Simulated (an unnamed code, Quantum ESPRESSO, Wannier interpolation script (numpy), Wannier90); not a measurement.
# free-standing square Rh monolayer, spacing 2.74 A: anisotropy of the anomalous Hall effect

Aim: see how the Hall vector of free-standing square Rh monolayer, spacing 2.74 A follows the direction of the moments.

Calculated with the unnamed code; PBE, plane waves, spinors with spin–orbit coupling; Wannier interpolation.

## (1) Starting point

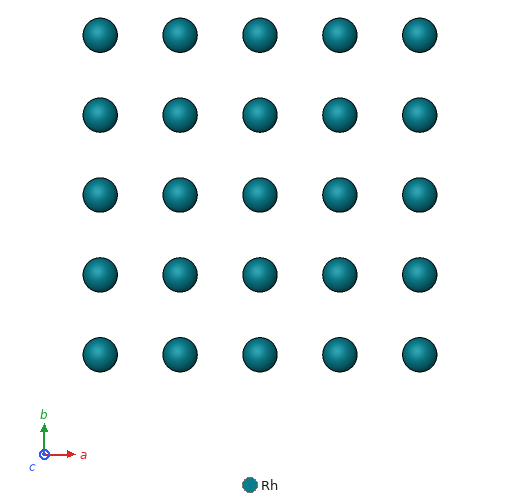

Start, viewed from above; rhodium blue. 4×4×1 cells are drawn. Some periodic images of atoms are drawn too.

The cell holds 1 atom: 1 Rh. Its edges and angles: a = 2.740 Å, b = 2.740 Å, c = 14.000 Å, α = 90.0°, β = 90.0°, γ = 90.0°. model lattice. Vacuum lies along c.

Coordinates:

```cif
data_structure
_symmetry_space_group_name_H-M 'P 1'
_symmetry_Int_Tables_number 1
_cell_length_a 2.7400
_cell_length_b 2.7400
_cell_length_c 14.0000
_cell_angle_alpha 90.000
_cell_angle_beta 90.000
_cell_angle_gamma 90.000
_cell_volume 105.11
loop_
_atom_site_label
_atom_site_type_symbol
_atom_site_fract_x
_atom_site_fract_y
_atom_site_fract_z
_atom_site_occupancy
Rh1 Rh 0.00000 0.00000 0.50000 1
```

 

## (2) SCF on spinors, the unnamed code

Anomalous and spin Hall currents need spin–orbit coupling here, so the states are spinors from the start. The run fixes the density and the energy scale for the windows of the Wannier step. With the coupling on, the direction of the moments lowers the symmetry and decides which components may be finite. A path through the zone is solved too, as a test for the model.

Starting order: parallel moments, majority spin along (0.00, 0.00, 1.00).

The input, input.yaml:

```yaml
crystal:
  lattice:
    - [2.74, 0.0, 0.0]
    - [0.0, 2.74, 0.0]
    - [0.0, 0.0, 14.0]
  atoms:
    - { symbol: Rh, position: [0.0, 0.0, 0.5], spin: 1.0, spin_axis: [0.0, 0.0, 1.0] }
kpoints:
  mp_grid: { grid: [8, 8, 1] }
  band_path:
    path: [[0.0, 0.0, 0.0], [0.0, 0.5, 0.0], [0.5, 0.5, 0.0], [0.0, 0.0, 0.0]]
    npoints: 15
scf:
  occupations: { method: fermi_dirac, width: 0.05 }
  n_extra_bands: 11
  max_iter: 120
hamiltonian:
  xc: pbe
  pseudopotentials: { kind: nc_fr }
magnetization:
  noncollinear: true
  spin_orbit: true
basis:
  ecutwfc: 960.0
output:
  write_bands: true
  eigenvalues: true
checkpoint:
  write: ck
```

Launch:

```console
> dft run input.yaml --threads 2 --pin off --max-ram 6144MiB --backend cpu --events-out ev --progress --plain --runs-dir out
```

Numbers of over 12 decimals in the logs are rounded to 6 here.

Log:

```text
Warning: basis.ecutwfc = 960 eV is below the records' recommended 1197.300995 eV, and the density's cutoff is lower with it unless basis.ecutrho_ratio is high enough to keep the records' density cutoff: compare with a run at a higher cutoff
scf.n_extra_bands = 11 over 17 filled bands (N_el = 17.0): the run solves 28 bands
Engine: dft, aarch64-unknown-linux-gnu
Pseudopotentials: kind: nc_fr
[...]
k-point 0: bands = [... 13 lower, -2.6265, -2.2278, -2.1651, -1.6947, -1.2145, -1.0145, -0.4447, 0.1506, ... 7 higher]
  k-point 1: bands = [... 13 lower, -2.8044, -2.3964, -2.1560, -1.9254, -1.7179, -1.0761, -0.6780, 0.7419, ... 7 higher]
  k-point 2: bands = [... 13 lower, -2.8568, -2.6318, -2.3425, -2.2258, -1.9630, -1.1937, -1.0146, 1.9970, ... 7 higher]
  k-point 14: bands = [... 13 lower, -2.8188, -2.3589, -1.2185, -0.3867, 0.3785, 5.1255, 5.3085, 5.5520, ... 7 higher]
[key lines of the parts left out:]
SCF converged after 13 iterations
Magnetization: |M| = 1.4043 μB,  M = (-0.0000, +0.0000, +1.4043) μB
Free energy (F): -3189.024715 eV
Fermi energy:    -1.625323 eV
```

It took 46 s on 2 threads of Arm Neoverse V1, shared host; peak memory 0.79 GiB; 91 s of CPU time.

Numbers from this step:

```
Fermi energy  : -1.625 eV
magnetization : 1.404 μB
```

The run ends ferromagnetic, in the typed pattern.

The cutoff lies under the one recommended for these potentials, to save time; total energies need not be converged at it.

## (3) The Wannier set

Hall sums need up to millions of k-points, far too many to solve directly. Wannier functions carry the Hamiltonian from a coarse mesh to any point. States in the frozen window are kept exactly on the mesh, and the wide outer window gives the s and p orbitals states to project on.

Trial orbitals: Rh 5s, Rh 5p and Rh 4d (18 spinor functions). The windows are counted from the Fermi energy of the run before: outer to 38.0 eV above it, frozen to 3.0 eV.

input.yaml, the sections that differ from step 2:

```yaml
kpoints:
  mp_grid: { grid: [8, 8, 1] }
checkpoint:
  read: ck
  post_process_only: true
output:
  wannier:
    kmesh: [5, 5, 1]
    projections:
      - { species: Rh, l: s, shell: 5 }
      - { species: Rh, l: p, shell: 5 }
      - { species: Rh, l: d, shell: 4 }
    seedname: w
    disentanglement:
      window: [-5.96, 36.37]
      frozen_window: [-5.96, 1.37]
      conv_tol: 1.0e-07
      mix: 0.5
    minimise: true
    conv_tol: 1.0e-05
    max_iter: 1500
    write_tb: true
    ahc: { kmesh: [20, 20, 1], sigma_tolerance_s_per_cm: 25.0 }
# crystal, scf, hamiltonian, magnetization, basis: as in step 2
```

Log:

```text
[...]
Rh: the file doesn't list 5p, so it is added from the neutral free atom
[...]
Crystal: 1 atoms, lattice volume = 105.106 Å³
Basis set: ecut = 960 eV, 7047 PW (Γ)
Bands: 28, of which v1, the nominal top of the filled ones, is band 17 counted from 1 (16 counted from 0)
Symmetry: 8 space group operations + 8 with time reversal
[...]
k-points: 15 of 64 (time reversal used)
[...]
k-point 2: bands = [... 13 lower, -2.8568, -2.6318, -2.3425, -2.2258, -1.9630, -1.1937, -1.0146, 1.9970, ... 7 higher]
  k-point 14: bands = [... 13 lower, -2.8188, -2.3589, -1.2185, -0.3867, 0.3785, 5.1255, 5.3085, 5.5520, ... 7 higher]
Wannier search: line search 1 of at most 1500: gauge-dependent spread (as the search counts it) 10.1197987 Å², largest recent change 2.4e0 Å² and fall left 6.5e-2 Å² against conv_tol 1.0e-5 Å², 0 stops escaped
[key lines of the parts left out:]
Magnetization: |M| = 1.4043 μB,  M = (-0.0000, +0.0000, +1.4043) μB
Free energy (F): -3189.024715 eV
Fermi energy:    -1.625323 eV
```

The job ended after 5.3 min (2 threads; peak memory 1.8 GiB).

This step gave:

```
gauge-invariant spread                         : 15.97 Å²
total spread                                   : 19.95 Å²
line searches of the spread                    : 66
subspace iterations                            : 105
mean miss of frozen states between mesh points : 0.01600 eV
```

The run warns that some states missed the solver's threshold; the test on the path below shows whether that reached the model.

## (4) Berry-phase sums

Now the model is summed over the zone. Several meshes show the convergence; the finer ones use the symmetry of the state to skip equivalent points.

A script picks the subspace from the projections, lowers the spread by a short descent, and takes spin and orbital operators from the orthonormalised projections. Pairs of states closer than 0.02 eV are damped in the spin and orbital sums (the key broadening serves the optics alone). Meshes are rounded to multiples of the Wannier mesh, and the results are averaged over the point group, which imposes its zeros and equalities. The tops of the windows are set anew from the energies on the Wannier mesh. The key l_leaves_out drops the listed p shells from the orbital operator. The cell holds 14.0 Å along the normal, vacuum included. Logs give S/cm of that cell; tables and results give the sheet's conductance, and components with a current or field along the normal have no meaning. The axis is that of the majority spin, which the programs print as a positive magnetization.

The input, berry.in:

```
seed = w
model = projections
fermi_energy = -1.62532
temperature = 100
threads = 2
electrons = 9
moments = 0.000 0.000 1.194
meshes = 60 60 1  125 125 1  190 190 1
reduce_mesh = true
outer_window = -5.96 36.25
frozen_window = -5.96 1.37
subspace_iterations = 15
spread_steps = 150
start = atomic
l_leaves_out = 2  # p shells of the metals
broadening = 0.2
plane = -0.5 -0.5 -0.0  1 0 0  0 1 0
plane_points = 61
node_window = 0.2
node_mesh = 14
tight_binding_limit = true
bands_file = bands.tsv
path = 0 0 0  0 0.5 0  0.5 0.5 0  0 0 0
check_window = 1.5
```

Launch:

```console
> python berry.py berry.in
```

Log:

```text
Wannier interpolation of Berry-phase quantities

 bands 128, functions 18, k-points 25 (5 5 1), neighbours 6
 states in the outer window: 104 to 119; frozen: 10 to 14
 subspace: Omega_I = 15.4105 A^2 after 15 iterations; least singular value of the projections 7.02e-02; spread descent 82 steps; share on the trial orbitals 0.9334
 total spread 21.8047 A^2
   n      centre (A)                     spread (A^2)
   1    0.0004   -0.0001    7.9968     1.2623
   2   -0.0006   -0.0001    8.0153     1.2858
   3    0.0003   -0.0001    6.0032     1.2624
   4   -0.0006   -0.0001    5.9847     1.2858
   5   -0.0011    0.0000    7.0000     2.1016
   6    0.0021    0.0000    7.0001     2.1901
[...]
sums are averaged over 16 operations of the point group (8 with time reversal)
 Fermi level of the model for 9 electrons at 100 K: -1.6765 eV (-51 meV from the typed one)

 bands on the path within 1.5 eV of the Fermi level: miss against the run's own, r.m.s. 9.8 meV, largest 66 meV (594 levels)
 model ready after 3 s

 anomalous Hall conductivity at the Fermi level (S/cm)
   mesh            T = 0: yz          zx          xy    |  T: yz          zx          xy       seconds   points summed
   60   60    1          0.0         0.0       208.8  |         0.0         0.0       217.8       1.1      3600
  125  125    1          0.0         0.0       207.1  |         0.0         0.0       199.2       0.7      2275
  190  190    1          0.0         0.0       208.5  |         0.0         0.0       194.6       1.6      5250
 mesh 60 60 1: spin Hall z:xy x:yz y:zx      86.2       0.0      -3.0; orbital     386.3    -268.6    -128.3; Nernst   0.000   0.000   0.591
 mesh 125 125 1: spin Hall z:xy x:yz y:zx      79.3       0.0      -3.0; orbital     384.2    -268.6    -124.2; Nernst   0.000   0.000   0.749
 mesh 190 190 1: spin Hall z:xy x:yz y:zx      77.4       0.0      -3.0; orbital     383.8    -268.7    -124.5; Nernst   0.000   0.000   0.835
 without the off-diagonal position elements, mesh 125 125 1, at T:         0.0         0.0       202.5
 largest part removed by the averaging on the shifted mesh 60 60 1 (noise of model and mesh): ahc 0, shc 1, ohc 5

 at the Fermi level, T = 100 K: states below 8.999, density of states 1.935 /eV a cell
 anomalous Nernst conductivity yz zx xy (A/(m K)):     0.000     0.000     0.835
 plasma energies xx yy zz (eV):    3.562    3.562    0.000
 spin moment of the model (muB):    0.000    0.000    1.471
 orbital moment about the atoms (muB):   0.0000   0.0000   0.1895
 spin Hall conductivity ((hbar/e) S/cm); rows current, columns field
   x         0.0        0.0        0.0
             0.0        0.0        0.0
             0.0        3.0        0.0
   y         0.0        0.0        0.0
             0.0        0.0        0.0
            -3.0        0.0        0.0
   z         0.0       77.4        0.0
           -77.4        0.0        0.0
             0.0        0.0        0.0
 orbital (atom-centred) Hall conductivity ((hbar/e) S/cm); rows current, columns field
   x         0.0        0.0        0.0
             0.0        0.0     -268.7
             0.0      124.5        0.0
   y         0.0        0.0      268.7
             0.0        0.0        0.0
          -124.5        0.0        0.0
   z         0.0      383.8        0.0
          -383.8        0.0        0.0
             0.0        0.0        0.0
[...]
curvature map on 61 x 61 points: largest |Omega| x y z (A^2)        0.0        0.0      759.2

 touching points of neighbouring bands within 0.2 eV: 2 found (0 s; the search isn't exhaustive)
    k (fractional)              lower band  E-EF (eV)  Chern number
  -0.3517  -0.0026   0.0000        9       0.094 line or unresolved
  -0.0026  -0.3517   0.0000        9       0.094 line or unresolved

 done after 8 s
```

The job ended after 8.7 s (2 threads; peak memory 0.24 GiB).

Counting electrons on the dense mesh moves the Fermi energy by -51 meV from the typed one; the mesh and smearing of the self-consistent run and the miss of the model all enter. All sums of the script use the moved value.

The model follows the run's bands within 1.5 eV of the Fermi energy to 9.8 meV r.m.s. and 66 meV at worst, inside the 50 and 400 meV that were set as limits.

On the meshes from coarse to fine the Hall conductance at 100 K reads 0.787, 0.720 and 0.703 e²/h. The last step changes it by about 2 %.

On the meshes from coarse to fine the spin Hall component z:xy at 100 K reads 0.312, 0.287 and 0.280 (hbar/e) e²/h. The last step changes it by about 2 %.

T = 100 K, mesh [190, 190, 1]. Table of anomalous Hall conductivity, xy by shift of the Fermi energy, zero at the neutral filling:

```csv
shift of the Fermi energy (eV),"anomalous Hall conductivity, xy (e²/h)"
-1.4,-1.91
-1.2,-1.72
-1.0,-0.775
-0.8,-2.10
-0.6,-2.60
-0.4,-0.004
-0.2,1.02
0.0,0.703
0.2,1.03
0.4,0.787
0.6,0.447
0.8,0.123
1.0,0.047
1.2,0.0350
1.4,0.0290
```

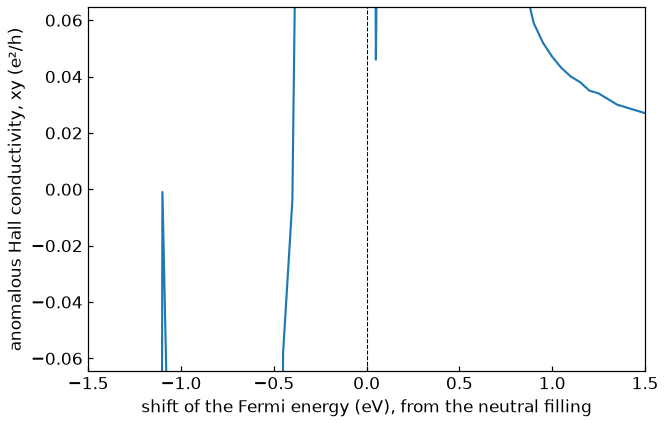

Anomalous Hall conductivity, xy, plotted against shift of the Fermi energy.

T = 100 K, mesh [190, 190, 1]. Spin Hall conductivity, z:xy against shift of the Fermi energy, zero at the neutral filling:

```csv
shift of the Fermi energy (eV),"spin Hall conductivity, z:xy ((hbar/e) e²/h)"
-1.4,-1.10
-1.2,0.0460
-1.0,0.6
-0.8,0.937
-0.6,-0.456
-0.4,-0.008
-0.2,0.334
0.0,0.280
0.2,0.439
0.4,0.349
0.6,0.0890
0.8,0.022
1.0,0.072
1.2,0.069
1.4,0.064
```

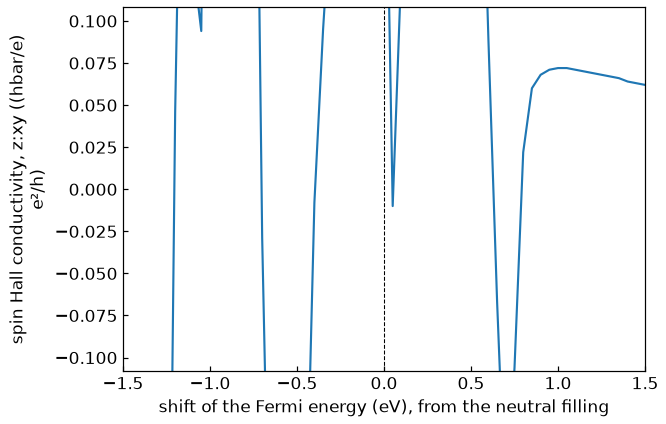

Spin Hall conductivity, z:xy, plotted against shift of the Fermi energy.

## (5) SCF on spinors, the unnamed code

The moments are set along another axis, and the chain is run anew.

Starting order: parallel moments, majority spin along (1.00, 0.00, 0.00).

input.yaml, the sections that differ from step 3:

```yaml
crystal:
  lattice:
    - [2.74, 0.0, 0.0]
    - [0.0, 2.74, 0.0]
    - [0.0, 0.0, 14.0]
  atoms:
    - { symbol: Rh, position: [0.0, 0.0, 0.5], spin: 1.0, spin_axis: [1.0, 0.0, 0.0] }
kpoints:
  mp_grid: { grid: [8, 8, 1] }
  band_path:
    path: [[0.0, 0.0, 0.0], [0.0, 0.5, 0.0], [0.5, 0.5, 0.0], [0.0, 0.0, 0.0]]
    npoints: 15
output:
  write_bands: true
  eigenvalues: true
checkpoint:
  write: ck
# scf, hamiltonian, magnetization, basis: as in step 3
```

Launch:

```console
> dft run input.yaml --threads 2 --pin off --max-ram 6144MiB --backend cpu --events-out ev --progress --plain --runs-dir out
```

Log:

```text
[...]
Crystal: 1 atoms, lattice volume = 105.106 Å³
Basis set: ecut = 960 eV, 7047 PW (Γ)
Bands: 28, of which v1, the nominal top of the filled ones, is band 17 counted from 1 (16 counted from 0)
Symmetry: 4 space group operations + 4 with time reversal
[...]
k-points: 25 of 64
Projection manifold: j_resolved (fully-relativistic pseudo-atomic orbitals)
[...]
k-point 0: bands = [... 13 lower, -2.5749, -2.2512, -2.2118, -1.6701, -1.1329, -1.0960, -0.4394, 0.1494, ... 7 higher]
  k-point 1: bands = [... 13 lower, -2.7285, -2.4776, -2.1747, -1.9065, -1.6678, -1.1121, -0.6664, 0.7404, ... 7 higher]
  k-point 2: bands = [... 13 lower, -2.8295, -2.6723, -2.3852, -2.1522, -1.9557, -1.2402, -0.9841, 1.9955, ... 7 higher]
  k-point 24: bands = [... 13 lower, -2.8897, -2.3715, -1.2143, -0.3837, 0.3742, 5.1954, 5.2020, 5.6599, ... 7 higher]
[key lines of the parts left out:]
SCF converged after 13 iterations
Magnetization: |M| = 1.4051 μB,  M = (+1.4051, -0.0000, -0.0000) μB
Free energy (F): -3189.023857 eV
Fermi energy:    -1.635655 eV
```

The job ended after 64 s (2 threads; peak memory 0.87 GiB).

This step gave:

| Property | Result |
| --- | --- |
| Fermi energy | -1.636 eV |
| magnetization | 1.405 μB |

The run ends ferromagnetic, in the typed pattern.

(Continued in part 2 of 2.)

[Logs and program files are shortened in this print: banners, set-up blocks, solver, clock and traceback lines can be left out without a mark of their own.]

[Logs are printed without paths, hosts, clocks, repeated set-up lines and the standing remarks that a program may print on its own settings, such as how far it seeks lower states.]

[Hosts, paths, dates, database ids (printed as entryN), source tags and the programs' standing remarks are cut or masked in the printed files.]

[Where a cell is said to come from a database of computed structures, the database is the Materials Project.]

[Lattice constants of own cells that a recipe calls measured were typed without a cited source.]

[This study's Quantum ESPRESSO runs used version 7.5.]
